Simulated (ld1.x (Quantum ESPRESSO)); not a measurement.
# Pseudopotential generation for phosphorus: ultrasoft, PBE

Aim: build the potential from the settings below, then test how well it stands in for the atom: other configurations, scattering, ghost states and the plane-wave cutoff that it needs.

Program: ld1.x (Quantum ESPRESSO) 7.5. Reference atom: PBE, scalar-relativistic, spherical and spin-unpolarised. All values are calculated.

### Step 1. Settings

Typed settings, in words:

- element: phosphorus (P, Z = 15)
- type: ultrasoft
- frozen core: [He]
- valence charge: 13
- reference configuration: 2s2 2p6 3s2 3p3
- partial waves: 2s (bound): rcut 0.70, rcutus 0.75 bohr; 3s (bound): rcut 0.70, rcutus 0.75 bohr; 2p (bound): rcut 0.70, rcutus 0.90 bohr; 3p (bound): rcut 0.70, rcutus 0.90 bohr; 3d channel at 0.2 Ry: rcut 0.70, rcutus 0.85 bohr
- local potential: all-electron potential smoothed inside 0.60 bohr (lloc = -2)
- core correction: a·sin(br)/r model core inside 0.50 bohr
- augmentation charge: PSQ, radius 0.65 bohr

An earlier all-electron run gives the scale for the radii.

All-electron outer shells of the reference configuration (PBE, scalar-relativistic, ld1.x):

```csv
shell,level (eV),outermost node (bohr),outermost maximum (bohr)
1s,-2084.17,–,0.07
2s,-173.99,0.14,0.42
2p,-124.49,–,0.36
3s,-13.97,0.65,1.58
3p,-5.51,0.64,1.83
```

### Step 2. Generation

Contents of P.in:

```
 &input
   title='P', zed=15., rel=1, dft='PBE', iswitch=3,
   config='[Ne] 3s2 3p3 3d-2',
   nld=3, rlderiv=1.00, eminld=-15.0, emaxld=5.0, deld=0.04
 /
 &inputp
   pseudotype=3, tm=.true., lloc=-2, rcloc=0.60,
   nlcc=.true., rcore=0.50,
   which_augfun='PSQ', rmatch_augfun=0.65,
   file_pseudopw='P.UPF', file_wfcaegen='ae.wfc', file_wfcncgen='nc.wfc', file_beta='beta', file_chi='chi', file_wfcusgen='us.wfc'
 /
5
2S  1  0   2.00   0.00  0.70  0.75  0.0
3S  2  0   2.00   0.00  0.70  0.75  0.0
2P  2  1   6.00   0.00  0.70  0.90  0.0
3P  3  1   3.00   0.00  0.70  0.90  0.0
3D  3  2  -2.00   0.20  0.70  0.85  0.0
 &test
   configts(1)='2s2 2p6 3s2 3p3'
 /
```

Run with:

```sh
$ ld1.x < P.in > P.out
```

The output, P.out (without the banner and most projector matrices):

```text
     Program LD1 v.7.5

     !!!!!!!!!!!!!!!!!!! WARNING !!!!!!!!!!!!!!!!!!!!!!!
     Message from routine ld1_readin:
     US requires at least two energies per channel 3D
     !!!!!!!!!!!!!!!!!!!!!!!!!!!!!!!!!!!!!!!!!!!!!!!!!!!
     --------------------------- All-electron run ----------------------------

     P
     scalar relativistic calculation

     atomic number is 15.00
     dft =PBE   lsd =0 sic =0 latt =0  beta=0.20 tr2=1.0E-14
     Exchange-correlation= PBE
                           (   1   4   3   4   0   0   0)
     mesh =1147 r(mesh) = 101.18493 a.u. xmin = -7.00 dx = 0.01250
     1 Ry =  13.60569312 eV, c = 137.03599908

     n l     nl                  e(Ry)          e(Ha)          e(eV)
     1 0     1S 1( 2.00)      -153.1838       -76.5919     -2084.1715
     2 0     2S 1( 2.00)       -12.7881        -6.3941      -173.9915
     2 1     2P 1( 6.00)        -9.1501        -4.5751      -124.4937
     3 0     3S 1( 2.00)        -1.0267        -0.5134       -13.9693
     3 1     3P 1( 3.00)        -0.4047        -0.2024        -5.5068

     final scf error:  5.1E-15 reached in  24 iterations

     Etot =    -683.805637 Ry,    -341.902819 Ha,   -9303.649656 eV

     Ekin =     685.944791 Ry,     342.972395 Ha,    9332.754320 eV
     Encl =   -1630.856241 Ry,    -815.428120 Ha,  -22188.929539 eV
     Eh   =     307.091979 Ry,     153.545990 Ha,    4178.199232 eV
     Exc  =     -45.986166 Ry,     -22.993083 Ha,    -625.673668 eV

     normalization and overlap integrals

     s(1S/1S) =  1.000000  <r> =   0.1036  <r2> =    0.0144  r(max) =   0.0675
     s(2S/2S) =  1.000000  <r> =   0.5197  <r2> =    0.3221  r(max) =   0.4187
     s(2P/2P) =  1.000000  <r> =   0.4853  <r2> =    0.2957  r(max) =   0.3559
     s(3S/3S) =  1.000000  <r> =   1.8959  <r2> =    4.1855  r(max) =   1.5753
     s(3P/3P) =  1.000000  <r> =   2.3728  <r2> =    6.7870  r(max) =   1.8302

     ------------------------ End of All-electron run ------------------------

     --------------------- Generating US pseudopotential ---------------------

      Generating local potential from pseudized AE potential:
      Matching radius rcloc =   0.6000
      Enforcing V''(0)=0 (lloc=-2)

      Local pseudo, rcloc= 0.602 Estimated cut-off energy=    82.74 Ry

      Computing core charge for nlcc:

       r > 0.51 : true rho core
       r < 0.51 : rho core = a sin(br)/r    a=   0.03  b=   5.74

      Integrated core pseudo-charge :   0.00
      Wfc-us  2S rcutus= 0.753  Estimated cut-off energy=    89.89 Ry
      Wfc-us  3S rcutus= 0.753  Estimated cut-off energy=   174.97 Ry
      Wfc-us  2P rcutus= 0.898  Estimated cut-off energy=   103.35 Ry
      Wfc-us  3P rcutus= 0.898  Estimated cut-off energy=   200.12 Ry
      Wfc-us  3D rcutus= 0.854  Estimated cut-off energy=   143.33 Ry

     Q pseudized with Bessel functions
     Expected ecutrho=     924.3638 due to l1=  0   l2=  1

     ------------------- End of pseudopotential generation -------------------

     [... the all-electron block is printed once more ...]


     Computing logarithmic derivative in   0.99822
     Computing logarithmic derivative in   0.99822
     Computing the partial wave expansion
     R is outside the sphere for l=    0 j= 0.00
     R is outside the sphere for l=    0 j= 0.00
     R is outside the sphere for l=    1 j= 0.00
     R is outside the sphere for l=    1 j= 0.00
     R is outside the sphere for l=    2 j= 0.00

     ---------------------- Testing the pseudopotential ----------------------

     P
     scalar relativistic calculation

     atomic number is 15.00   valence charge is 13.00
     dft =PBE   lsd =0 sic =0 latt =0  beta=0.20 tr2=1.0E-14
     mesh =1147 r(mesh) = 101.18493 xmin = -7.00 dx = 0.01250

     n l     nl             e AE (Ry)        e PS (Ry)    De AE-PS (Ry)
     1 0     2S   1( 2.00)      -12.78814      -12.78770       -0.00044
     2 1     2P   1( 6.00)       -9.15012       -9.14961       -0.00051
     2 0     3S   1( 2.00)       -1.02672       -1.02668       -0.00005
     3 1     3P   1( 3.00)       -0.40475       -0.40468       -0.00006

     eps = 9.5E-15  iter =  9

     Etot =    -683.805637 Ry,    -341.902819 Ha,   -9303.649656 eV
     Etotps =  -252.484294 Ry,    -126.242147 Ha,   -3435.223816 eV

     Ekin =      88.862081 Ry,      44.431040 Ha,    1209.030198 eV
     Encl =    -505.597760 Ry,    -252.798880 Ha,   -6879.007971 eV
     Ehrt =     176.569376 Ry,      88.284688 Ha,    2402.348745 eV
     Ecxc =     -26.128696 Ry,     -13.064348 Ha,    -355.499025 eV
     (Ecc =      -0.001420 Ry,      -0.000710 Ha,      -0.019316 eV)
     Epseu=      13.810707 Ry,       6.905353 Ha,     187.904238 eV

     ---------------------- End of pseudopotential test ----------------------
```

Run time: 2.1 s. Hardware: 1 thread of Neoverse-V2, shared host. This counts the later configuration tests of the new file too.

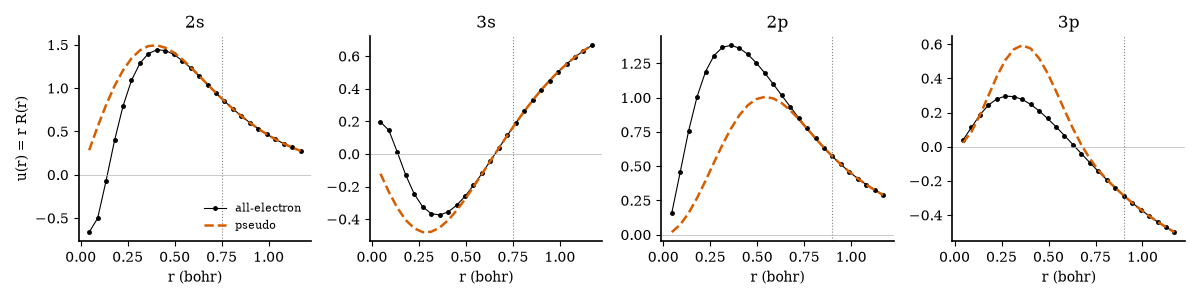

All-electron and pseudo partial waves (2s, 3s, 2p, 3p), with the matching radii dotted. The curves join 26 sampled radii.

### Step 3. Transferability test

Contents of P.test.in:

```
 &input
   title='P', zed=15., rel=1, dft='PBE', iswitch=2,
   config='[Ne] 3s2 3p3 3d-2'
 /
 &test
   file_pseudo='P.UPF', nconf=8,
   configts(1)='2s2 2p6 3s2 3p3',
   configts(2)='2s2 2p6 3s2 3p2',
   configts(3)='2s2 2p6 3s2 3p1',
   configts(4)='2s2 2p6 3s2 3p0',
   configts(5)='2s2 2p6 3s2 3p2.5',
   configts(6)='2s2 2p6 3s1 3p0',
   configts(7)='2s1 2p6 3s2 3p3',
   configts(8)='2s2 2p6 3s1 3p4'
 /
```

Run with:

```sh
$ ld1.x < P.test.in > P.test.out
```

P.test.out, the pseudopotential blocks:

```text
     ---------------------- Testing the pseudopotential ----------------------

     P
     scalar relativistic calculation

     atomic number is 15.00   valence charge is 13.00
     dft =PBE   lsd =0 sic =0 latt =0  beta=0.20 tr2=1.0E-14
     mesh =1147 r(mesh) = 101.18493 xmin = -7.00 dx = 0.01250

     n l     nl             e AE (Ry)        e PS (Ry)    De AE-PS (Ry)
     1 0     2S   1( 2.00)      -12.78814      -12.78770       -0.00044
     2 1     2P   1( 6.00)       -9.15012       -9.14961       -0.00051
     2 0     3S   1( 2.00)       -1.02672       -1.02668       -0.00005
     3 1     3P   1( 3.00)       -0.40475       -0.40468       -0.00006

     eps = 9.5E-15  iter =  9

     Etot =    -683.805637 Ry,    -341.902819 Ha,   -9303.649656 eV
     Etotps =  -252.484294 Ry,    -126.242147 Ha,   -3435.223816 eV

     Ekin =      88.862081 Ry,      44.431040 Ha,    1209.030198 eV
     Encl =    -505.597760 Ry,    -252.798880 Ha,   -6879.007971 eV
     Ehrt =     176.569376 Ry,      88.284688 Ha,    2402.348745 eV
     Ecxc =     -26.128696 Ry,     -13.064348 Ha,    -355.499025 eV
     (Ecc =      -0.001420 Ry,      -0.000710 Ha,      -0.019316 eV)
     Epseu=      13.810707 Ry,       6.905353 Ha,     187.904238 eV

     ---------------------- End of pseudopotential test ----------------------

     ---------------------- Testing the pseudopotential ----------------------

     P
     [...]
     n l     nl             e AE (Ry)        e PS (Ry)    De AE-PS (Ry)
     1 0     2S   1( 2.00)      -13.56972      -13.57116        0.00144
     2 1     2P   1( 6.00)       -9.93320       -9.93818        0.00498
     2 0     3S   1( 2.00)       -1.71157       -1.70924       -0.00233
     3 1     3P   1( 2.00)       -1.04479       -1.04755        0.00276

     eps = 3.1E-15  iter =  9

     Etot =    -683.090526 Ry,    -341.545263 Ha,   -9293.920070 eV
     Etotps =  -251.768258 Ry,    -125.884129 Ha,   -3425.481659 eV
     dEtot_ae =       0.715111 Ry
     dEtot_ps =       0.716035 Ry,   Delta E=      -0.000924 Ry

     [...]
     ---------------------- End of pseudopotential test ----------------------

     ---------------------- Testing the pseudopotential ----------------------

     P
     [...]
     n l     nl             e AE (Ry)        e PS (Ry)    De AE-PS (Ry)
     1 0     2S   1( 2.00)      -14.51792      -14.53318        0.01526  !
     2 1     2P   1( 6.00)      -10.88440      -10.91145        0.02706  !
     2 0     3S   1( 2.00)       -2.49572       -2.49222       -0.00351
     3 1     3P   1( 1.00)       -1.78418       -1.80096        0.01677  !

     eps = 2.4E-16  iter = 11

     Etot =    -681.683247 Ry,    -340.841624 Ha,   -9274.773072 eV
     Etotps =  -250.352734 Ry,    -125.176367 Ha,   -3406.222476 eV
     dEtot_ae =       2.122390 Ry
     dEtot_ps =       2.131559 Ry,   Delta E=      -0.009169 Ry

     [...]
     ---------------------- End of pseudopotential test ----------------------

     ---------------------- Testing the pseudopotential ----------------------

     P
     [...]
     n l     nl             e AE (Ry)        e PS (Ry)    De AE-PS (Ry)
     1 0     2S   1( 2.00)      -15.61064      -15.68408        0.07344  !
     2 1     2P   1( 6.00)      -11.98189      -12.08644        0.10455  !
     2 0     3S   1( 2.00)       -3.35247       -3.35711        0.00464
     3 1     3P   1( 0.00)       -2.59815       -2.67000        0.07185  !

     eps = 3.4E-15  iter = 11

     Etot =    -679.497469 Ry,    -339.748735 Ha,   -9245.034047 eV
     Etotps =  -248.128866 Ry,    -124.064433 Ha,   -3375.965210 eV
     dEtot_ae =       4.308168 Ry
     dEtot_ps =       4.355427 Ry,   Delta E=      -0.047259 Ry

     [...]
     ---------------------- End of pseudopotential test ----------------------

     ---------------------- Testing the pseudopotential ----------------------

     P
     [...]
     n l     nl             e AE (Ry)        e PS (Ry)    De AE-PS (Ry)
     1 0     2S   1( 2.00)      -13.15603      -13.15587       -0.00015
     2 1     2P   1( 6.00)       -9.51858       -9.51976        0.00117
     2 0     3S   1( 2.00)       -1.35452       -1.35339       -0.00113
     3 1     3P   1( 2.50)       -0.71036       -0.71103        0.00066

     eps = 2.2E-15  iter =  9

     Etot =    -683.528192 Ry,    -341.764096 Ha,   -9299.874819 eV
     Etotps =  -252.206723 Ry,    -126.103362 Ha,   -3431.447278 eV
     dEtot_ae =       0.277445 Ry
     dEtot_ps =       0.277570 Ry,   Delta E=      -0.000125 Ry

     [...]
     ---------------------- End of pseudopotential test ----------------------

     ---------------------- Testing the pseudopotential ----------------------

     P
     [...]
     n l     nl             e AE (Ry)        e PS (Ry)    De AE-PS (Ry)
     1 0     2S   1( 2.00)      -16.91264      -16.98393        0.07129  !
     2 1     2P   1( 6.00)      -13.28883      -13.38965        0.10081  !
     2 0     3S   1( 1.00)       -4.29705       -4.30138        0.00432
     3 1     3P   1( 0.00)       -3.50109       -3.59599        0.09491  !

     eps = 8.8E-15  iter = 11

     Etot =    -675.675139 Ry,    -337.837569 Ha,   -9193.028591 eV
     Etotps =  -244.301773 Ry,    -122.150886 Ha,   -3323.894952 eV
     dEtot_ae =       8.130498 Ry
     dEtot_ps =       8.182521 Ry,   Delta E=      -0.052022 Ry

     [...]
     ---------------------- End of pseudopotential test ----------------------

     ---------------------- Testing the pseudopotential ----------------------

     P
     [...]
     n l     nl             e AE (Ry)        e PS (Ry)    De AE-PS (Ry)
     1 0     2S   1( 1.00)      -14.97309      -14.88730       -0.08579  !
     2 1     2P   1( 6.00)      -11.41179      -11.28087       -0.13092  !
     2 0     3S   1( 2.00)       -1.94309       -1.93842       -0.00467
     3 1     3P   1( 3.00)       -1.21730       -1.21477       -0.00254

     eps = 5.6E-15  iter = 14

     Etot =    -669.946878 Ry,    -334.973439 Ha,   -9115.091633 eV
     Etotps =  -238.663062 Ry,    -119.331531 Ha,   -3247.176379 eV
     dEtot_ae =      13.858759 Ry
     dEtot_ps =      13.821232 Ry,   Delta E=       0.037527 Ry

     [...]
     ---------------------- End of pseudopotential test ----------------------

     ---------------------- Testing the pseudopotential ----------------------

     P
     [...]
     n l     nl             e AE (Ry)        e PS (Ry)    De AE-PS (Ry)
     1 0     2S   1( 2.00)      -12.90101      -12.90242        0.00141
     2 1     2P   1( 6.00)       -9.26213       -9.25407       -0.00806  !
     2 0     3S   1( 1.00)       -1.07856       -1.08661        0.00804  !
     3 1     3P   1( 4.00)       -0.44625       -0.44474       -0.00151

     eps = 2.9E-16  iter = 12

     Etot =    -683.178392 Ry,    -341.589196 Ha,   -9295.115554 eV
     Etotps =  -251.852274 Ry,    -125.926137 Ha,   -3426.624754 eV
     dEtot_ae =       0.627245 Ry
     dEtot_ps =       0.632019 Ry,   Delta E=      -0.004774 Ry

     [...]
     ---------------------- End of pseudopotential test ----------------------
```

The tests as a table, with energies relative to 2s2 2p6 3s2 3p3.

| valence configuration | charge | ΔE all-electron (eV) | error AE − PS (meV) |
| --- | --- | --- | --- |
| 2s2 2p6 3s2 3p2 | +1 | 9.730 | -13 |
| 2s2 2p6 3s2 3p1 | +2 | 28.877 | -125 |
| 2s2 2p6 3s2 3p0 | +3 | 58.616 | -643 |
| 2s2 2p6 3s2 3p2.5 | +0.5 | 3.775 | -1.7 |
| 2s2 2p6 3s1 3p0 | +4 | 110.621 | -708 |
| 2s1 2p6 3s2 3p3 | +1 | 188.558 | +511 |
| 2s2 2p6 3s1 3p4 | 0 | 8.534 | -65 |

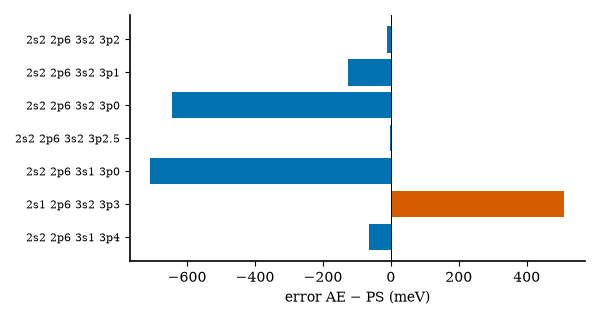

Error of the potential in each test configuration.

### Step 4. Scattering by logarithmic derivatives

Taken from the files of the generation run. The phase is arctan(r·u′/u) with u = r·R, unwrapped, with energies in Ry. A pole is an energy at which the radial function vanishes at the test radius. The pseudo phase is shifted by a multiple of π to meet the all-electron one at the reference energy. Levels narrower than the energy grid can be missing from the poles. Left out: s, where the overlap operator is not positive , so their phases aren't trusted. The last column is the largest difference on the grid between −1 and +1 Ry.

| channel | radius (bohr) | reference (Ry) | poles AE | poles PS | window around the reference with phases within 0.05 rad (Ry) | largest difference near zero (rad) |
| --- | --- | --- | --- | --- | --- | --- |
| p | 1.00 | -0.40 | -7.94 | -7.94 | the whole range | 0.000 |
| d | 1.00 | 0.20 | none | none | the whole range | 0.000 |

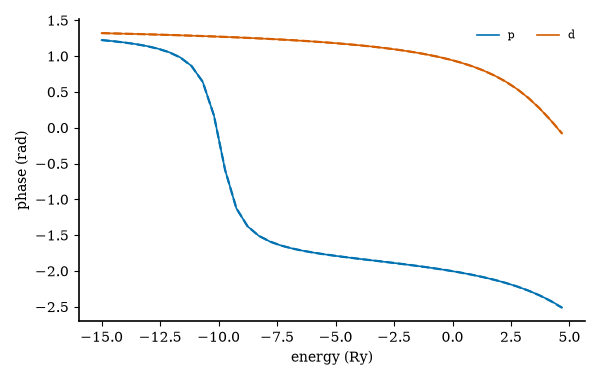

Phases by channel: all-electron solid, pseudo dashed.

### Step 5. Cutoff and ghost test in a Bessel basis

A separate test, outside the generator: the pseudo-atom's Hamiltonian at the reference potential is diagonalised in spherical Bessel functions j_l(qr) that vanish at 20 bohr, with q² up to the cutoff.

No cutoffs are read. The overlap operator is not positive in s (lowest eigenvalue -5.588), so the test is not defined there. The ghost test is not conclusive.

### Step 6. What came out

| quantity | value |
| --- | --- |
| cutoffs | not determined |
| bound ghosts | not determined |
| largest test error (AE − PS) | -708 meV, for 2s2 2p6 3s1 3p0 |
| largest phase difference near zero energy, channels read | 0.000 rad |
| lowest eigenvalue of the overlap (Bessel basis) | -5.588 (s) |
| density cutoff estimated by the generator | 924 Ry |

In words: The overlap operator is not positive definite in s, so a plane-wave run would break down once the basis is large enough. By total energies transferability is poor: the largest error is 708 meV on 110.6 eV, for 2s2 2p6 3s1 3p0. That test lies far up in energy; among those under 40 eV, nearer to bonding, the largest error is 125 meV. No cutoffs are read. Ghosts could not be judged. Near zero energy the phases of the channels with partial waves that could be evaluated agree within 0.001 rad. All of this concerns the isolated atom, not yet a solid.
